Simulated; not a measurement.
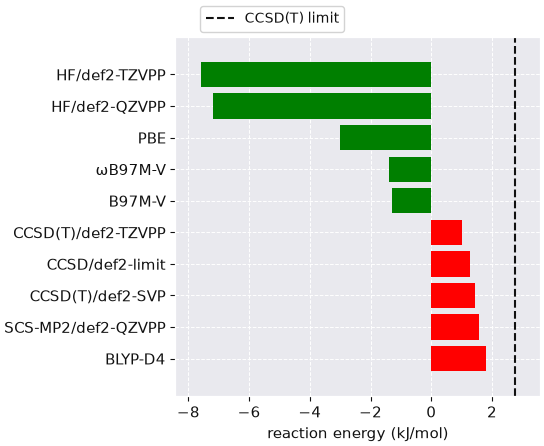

Electronic reaction energy of CH₅ClFNSn (C[NH][SnH]([F])[Cl]) + NH₃ (N) → SnNH₃ClF ([NH2][SnH]([F])[Cl]) + CH₅N (CN) (SMILES in brackets) at several levels (functionals in def2-TZVPP unless a basis is named), isolated molecules at PBE0-D4 triple-zeta geometries, minima by their frequencies, no zero-point or thermal terms. The line is frozen-core CCSD(T) at the basis limit (MP2 extrapolated from triple and quadruple zeta, plus CCSD(T) less MP2 in a smaller set). No dispersion term is added to PBE. The distance of CCSD(T)/def2-TZVPP, CCSD(T)/def2-SVP and SCS-MP2/def2-QZVPP to the limit includes basis error. Core potentials past Kr.

What do zero-point energy and temperature add?

Answer. Zero-point change 2.7 kJ/mol; at 298.15 K and 1 bar the CCSD(T) limit plus thermal terms gives an enthalpy of reaction of 3.3 and a free energy of −0.8 kJ/mol (harmonic PBE0-D4 modes, ideal gas).

Which level comes closest to the line (CCSD(T) limit), and which misses most?

Answer. Closest BLYP-D4 (1.8 kJ/mol), against 2.8 kJ/mol; farthest HF/def2-TZVPP (−7.6 kJ/mol).

Known limits of this run: outer-core shells are correlated without core-valence functions, which makes the correlated values less sure; spin-orbit coupling is left out, and with Sn it can shift these values; one conformer of each flexible molecule.
